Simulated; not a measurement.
# TiC/MoS2/TiC: conductance against the thickness of the layer, part 3 of 6

How fast does the current through TiC/MoS2/TiC fall with each added layer? Both electrodes are TiC rock salt(111); the barrier is MoS2 3R layers (two layers in the relaxed core). In the first transport cell, after relaxation, the nearest pair of electrode and barrier is Ti–S at 2.49 Å, along the normal, at the lower face and Ti–S at 2.49 Å, along the normal, at the upper one. All share a net of side 3.17 Å, which strains the lower electrode by +3.5 % and the barrier by +0.0 %, against typed lattice constants near PBE's. The first steps treat the bulk electrodes alone.

PBE+D3(BJ) DFT, plane waves, PAW files (the session's first sound run).

So far. Step 3 (Relaxing the interfaces): The largest force component on a free atom ends at 0.014 eV/Å. The work functions of the outer faces are 5.99 and 6.03 eV.

**4. T(E) of the junction**

This step: PBE DFT, plane waves, PAW files; ballistic transmission by layer matching between semi-infinite leads.

System of this step: TiC/MoS2/TiC. The cell holds 36 atoms: 16 Ti, 14 C, 4 S and 2 Mo. Its edges and angles: a = 3.170 Å, b = 3.170 Å, c = 60.990 Å, α = 90.0°, β = 90.0°, γ = 120.0°. Regions: left electrode, 15 atoms (8 Ti and 7 C); barrier, 6 atoms (4 S and 2 Mo); right electrode, 15 atoms (8 Ti and 7 C). Vacuum lies along c.

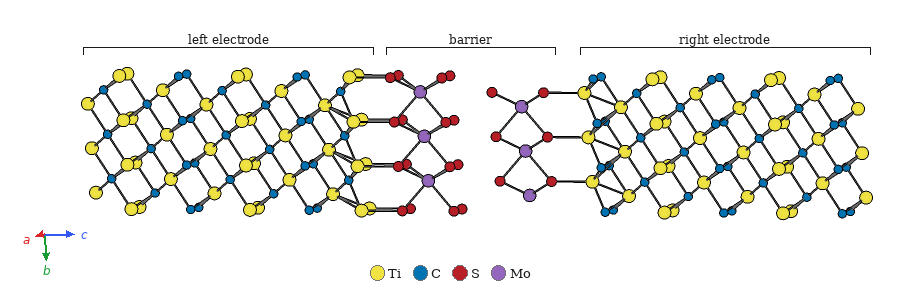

The cell of this step (titanium yellow, carbon blue, sulfur red, molybdenum purple). Bonds to atoms that aren't drawn are left out. 1×3×1 cells are drawn. Some periodic images of atoms are drawn too.

The relaxed core is set between ideal electrode layers (this cell holds 6 atomic planes between the electrodes; where that differs from the relaxed slab, whole periods were copied in or cut out without a new relaxation), which the solver continues as semi-infinite leads. A wide energy window on a coarse mesh (12×12) shows where the Fermi level lies against the barrier's bands; the projected density of states shows how far the metals' states reach in.

Contents of input.yaml:

```yaml
crystal:
  lattice:
    - [3.17, 0.0, 0.0]
    - [-1.585, 2.74530053, 0.0]
    - [0.0, 0.0, 60.9899880941]
  atoms:
    - { symbol: Ti, position: [0.33333333, 0.66666667, 0.114772936] }
    - { symbol: C, position: [0.66666667, 0.33333333, 0.1345362076] }
    - { symbol: Ti, position: [0.0, 0.0, 0.1542994793] }
    - { symbol: C, position: [0.33333333, 0.66666667, 0.1740627509] }
    - { symbol: Ti, position: [0.66666667, 0.33333333, 0.1938260226] }
    - { symbol: C, position: [0.0, 0.0, 0.2135892942] }
    - { symbol: Ti, position: [0.33333333, 0.66666667, 0.2333525659] }
    - { symbol: C, position: [0.66666667, 0.33333333, 0.2531158375] }
    - { symbol: Ti, position: [0.0, 0.0, 0.2728791092] }
    - { symbol: C, position: [0.33333333, 0.66666667, 0.2926423808] }
    - { symbol: Ti, position: [0.66666667, 0.33333333, 0.3124056524] }
    - { symbol: C, position: [0.0, 0.0, 0.3321689241] }
    - { symbol: Ti, position: [0.33333333, 0.66666667, 0.3519321957] }
    - { symbol: C, position: [0.66666667, 0.33333333, 0.3716954674] }
    - { symbol: Ti, position: [0.0, 0.0, 0.3845027003] }
    - { symbol: S, position: [0.0, 0.0, 0.4253375472] }
    - { symbol: Mo, position: [0.66666667, 0.33333333, 0.4513535615] }
    - { symbol: S, position: [0.0, 0.0, 0.476916896] }
    - { symbol: S, position: [0.66666667, 0.33333333, 0.5230732206] }
    - { symbol: Mo, position: [0.33333333, 0.66666667, 0.5486425599] }
    - { symbol: S, position: [0.66666667, 0.33333333, 0.5746124294] }
    - { symbol: Ti, position: [0.66666667, 0.33333333, 0.6155068767] }
    - { symbol: C, position: [0.0, 0.0, 0.6283045326] }
    - { symbol: Ti, position: [0.33333333, 0.66666667, 0.6480678043] }
    - { symbol: C, position: [0.66666667, 0.33333333, 0.6678310759] }
    - { symbol: Ti, position: [0.0, 0.0, 0.6875943476] }
    - { symbol: C, position: [0.33333333, 0.66666667, 0.7073576192] }
    - { symbol: Ti, position: [0.66666667, 0.33333333, 0.7271208908] }
    - { symbol: C, position: [0.0, 0.0, 0.7468841625] }
    - { symbol: Ti, position: [0.33333333, 0.66666667, 0.7666474341] }
    - { symbol: C, position: [0.66666667, 0.33333333, 0.7864107058] }
    - { symbol: Ti, position: [0.0, 0.0, 0.8061739774] }
    - { symbol: C, position: [0.33333333, 0.66666667, 0.8259372491] }
    - { symbol: Ti, position: [0.66666667, 0.33333333, 0.8457005207] }
    - { symbol: C, position: [0.0, 0.0, 0.8654637924] }
    - { symbol: Ti, position: [0.33333333, 0.66666667, 0.885227064] }
kpoints:
  mp_grid: { grid: [12, 12, 1] }
scf:
  occupations: { method: fermi_dirac, width: 0.1 }
  max_iter: 150
hamiltonian:
  xc: pbe
output:
  transmission:
    kmesh: [12, 12]
    e_range: [-2.5, 2.5]
    de: 0.1
    leads: [[6, 8], [28, 30]]
  dos: { projected: true, e_range: [-6, 5], de: 0.05 }
  write_potential: true
  write_density: true
  volumetric_format: npy
  elf: true
```

On the command line:

```console
dft run input.yaml --threads 4 --pin off --max-ram 10240MiB --backend cpu --events-out ev --progress --plain --runs-dir out
```

Numbers of over 12 decimals in the logs are rounded to 6 here.

Output:

```text
[...]
Crystal: 36 atoms, lattice volume = 530.772 Å³
Basis set: ecut = 420 eV, 10343 PW (Γ)
Bands: 186, of which v1, the nominal top of the filled ones, is band 150 counted from 1 (149 counted from 0)
Symmetry: 6 space group operations
[...]
k-points: 19 of 144 (time reversal used)
[...]
SCF iter   1: F=—  HF=-57053.350029 eV  |F-HF|=—  |Δ(HF+E_count)|=         —  Δρ=1.16e-2  dr2=7.35e1  ethr=1.77e-3  ⟨swp⟩=6.8  Hψ=14307  notcnv=0
[...]
SCF iter  13: F=-57052.843102 eV  HF=-57052.843102 eV  |F-HF|=8.23e-8  |Δ(HF+E_count)|=   7.97e-9  Δρ=1.87e-6  dr2=9.34e-8  ethr=3.33e-11  ⟨swp⟩=5.5  Hψ=10612  notcnv=0
SCF 1 converged in 13 iterations: F = -57052.843102 eV  dr2 = 9.34e-8
[...]
transmission: 96 of 950 steps passed
transmission: 190 of 950 steps passed
[...]
transmission: 950 of 950 steps passed
WARN: The output density's exchange-correlation potential varies sharply where the density is thin. Do not read a vacuum level from v_tot or v_xc, or from such a field of the output density. On a cell that repeats whose density bears no net charge and no dipole along the vacuum's axis use v_es (v_loc + v_h of the components); under efield.dipole_correction with no amplitude use v_es + v_field, which holds any externa [...]
SCF converged after 13 iterations
Free energy (F): -57052.843102 eV
[...]
Internal energy: -57052.242676 eV  (E = F + TS)
E sigma→0 (E₀):  -57052.542889 eV
Entropy (-TS):   -0.600427 eV (-16.679 meV/atom)
Fermi energy:    10.402920 eV
[...]
--- Band table (eV; the first three rows and the last of 19) ---
  k-point 0: bands = [... 146 lower, 10.7327, 10.7327, 10.7361, 10.7361, 10.9387, 10.9419, 11.0023, 11.0023, ... 32 higher]
  k-point 1: bands = [... 146 lower, 10.3608, 10.3753, 10.6113, 10.6341, 10.7011, 10.7047, 10.9271, 10.9369, ... 32 higher]
  k-point 2: bands = [... 146 lower, 10.1071, 10.1124, 10.2537, 10.2587, 10.5470, 10.5925, 10.7777, 10.8101, ... 32 higher]
  k-point 18: bands = [... 146 lower, 10.0487, 10.1366, 10.3196, 10.3199, 10.7263, 10.7417, 10.7421, 10.7641, ... 32 higher]
--- Transmission ---
  basis      : 85 plane waves across, 50 finite elements along
  points     : 19, standing for a mesh of 12 x 12
  energies   : 51 from -2.500000 to 2.500000 eV about the Fermi level, 0.100000 eV apart; the leads are filled to 0.000000 eV, and channels, transmission and decay are at 0.000000 eV
  crystal 0  : Ti1C1, at the sites [6, 8], period 2.4107 Å, over 16.88 Å; its Hamiltonian steps by up to 7.0 meV
    offset         : up to 0.0000 Å between an atom of the period and one for which it stands
    channels       : 4.791667e-1 a spin
    conductance    : none, the energies end too early or step too widely for 300 K: set another output.transmission.e_range or a lower de, or, where they end at an eighth of basis.ecutwfc, a higher one
    slowest decay  : 0.0747 /Å at (0.0833, 0.0833)
[...]
channels       : 4.791667e-1 a spin
[...]
slowest decay  : 0.0744 /Å at (0.0833, 0.0833)
  junction   : crystal 0 to crystal 1, 16.57 to 44.27 Å
    transmission   : 1.827384e-1 a spin
[...]
```

Wall time 3.7 min (4 threads of Arm Neoverse V1, shared host); peak memory 3.4 GiB; 15 min of CPU time.

Numbers from this step:

- free energy: -57052.8431 eV
- Fermi energy: 10.40 eV
- level to which the leads are filled: 0 eV from the Fermi level
- transmission at the Fermi level (a spin, zone mean): 0.1827
- channels of the lower lead: 0.4792
- channels of the upper lead: 0.4792
- potential step in the lower lead: 7 meV
- potential step in the upper lead: 8.4 meV

One spin. Transmission, zone mean against energy, zero at the Fermi level:

```csv
energy (eV),"transmission, zone mean"
-2.5000,0.0112
-2.3000,0.0590
-2.0000,0.0101
-1.8000,5.5e-4
-1.5000,2.1e-4
-1.3000,2.2e-4
-1.0000,4.2e-5
-0.8000,1.5e-4
-0.5000,7.8e-5
-0.3000,3.2e-5
0.0000,0.183
0.2000,0.0218
0.5000,0.0239
0.7000,0.154
1.0000,0.109
1.2000,0.102
1.5000,0.209
1.6000,0.213
1.7000,0.161
1.8000,0.221
2.0000,0.155
2.1000,0.182
2.2000,0.163
2.5000,0.139
```

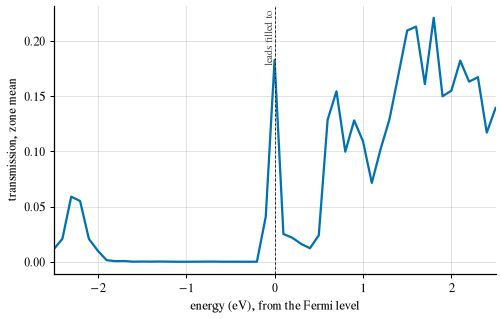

Transmission, zone mean against energy.

One spin. Open channels, zone mean against energy, zero at the Fermi level:

```csv
energy (eV),lower lead,upper lead
-2.500,1.79,1.79
-2.000,2.15,2.15
-1.500,1.46,1.46
-1.000,1.17,1.17
-0.500,0.667,0.667
0.000,0.479,0.479
0.500,0.736,0.736
1.000,1.10,1.10
1.500,1.37,1.37
2.000,1.72,1.72
2.500,1.78,1.78
```

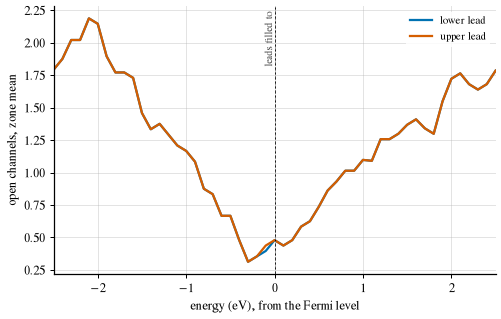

Open channels, zone mean, plotted against energy.

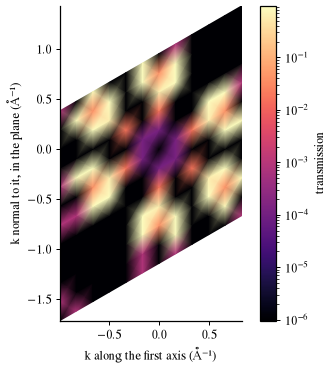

Transmission over k1 and k2. At 0.0000 eV from the Fermi level; zeros and values more than six decades under the largest are shown at that floor.

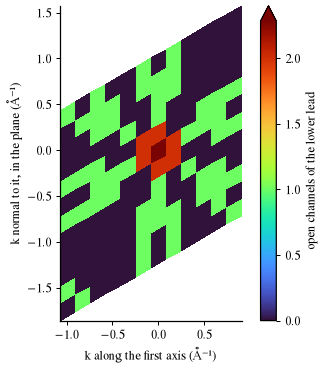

Open channels of the lower lead over k1 and k2. At 0.0000 eV from the Fermi level.

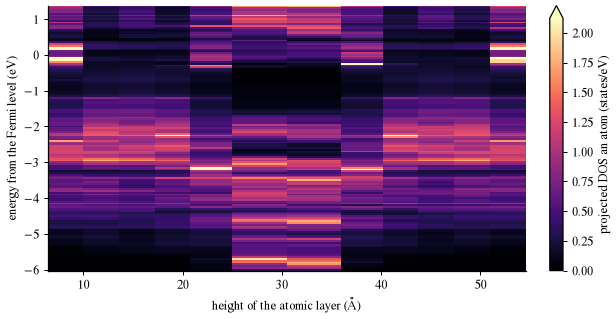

Projected DOS an atom over height of the atomic layer and energy from the Fermi level. Layers: Ti C Ti C Ti C Ti C Ti C Ti C Ti C Ti S Mo S S Mo S Ti C Ti C Ti C Ti C Ti C Ti C Ti C Ti; projections on atoms miss part of the total, and the computed bands can run out at the top of the range; a column is the mean of 3 neighbouring layers, the last of those left over.

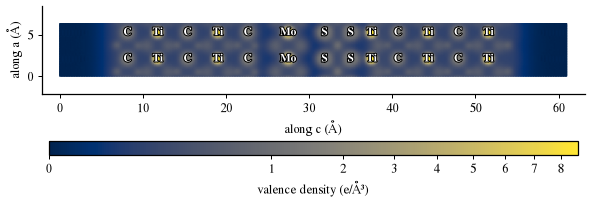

Valence density in the ca plane at fractional y = 0.333, with atoms of C and Ti and Mo and S within 0.2 Å of it. It is the smooth field of the valence electrons, not physical close to the nuclei. The colour scale is stretched toward low values.

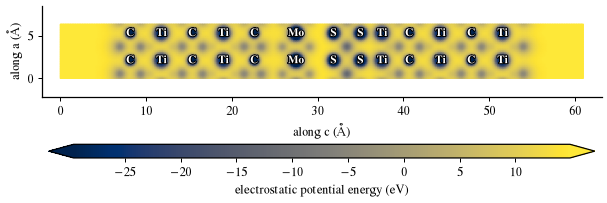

Electrostatic potential energy in the ca plane at fractional y = 0.333, with atoms of C and Ti and Mo and S within 0.2 Å of it. With pseudopotentials it is smooth inside the atoms' cores, unlike the true potential.

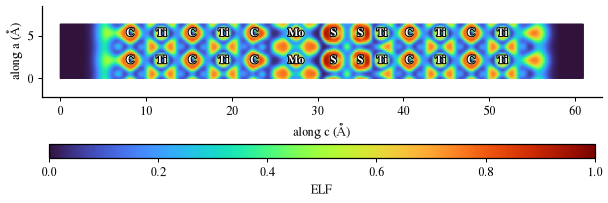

ELF in the ca plane at fractional y = 0.333, with atoms of C and Ti and Mo and S within 0.2 Å of it. It is the smooth field of the valence electrons, not physical close to the nuclei.

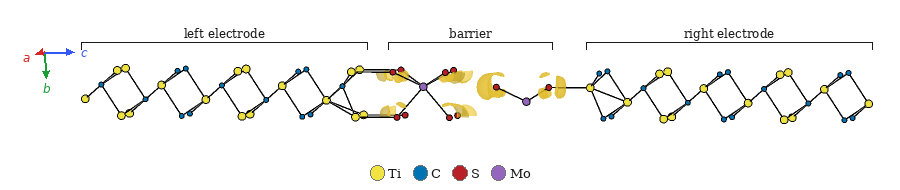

Surface of ELF = 0.85. Bonds to atoms that aren't drawn are left out.

At the Fermi level the transmission is 0.18, as a zone mean for one spin on this coarse mesh. At the Fermi level the layers of this cell's barrier hold from 0.18 to 0.99 states an eV and atom: none is empty there, through tails of the electrodes' states or through bands of its own. In the worse lead the potential repeats within 8.4 meV, which the program lets pass.

(Part 3 of 6 ends here.)

[Logs are printed without paths, hosts, clocks, repeated set-up lines and the standing remarks that a program may print on its own settings, such as how far it seeks lower states.]

[Hosts, paths, dates, database ids (printed as entryN), source tags and the programs' standing remarks are cut or masked in the printed files.]
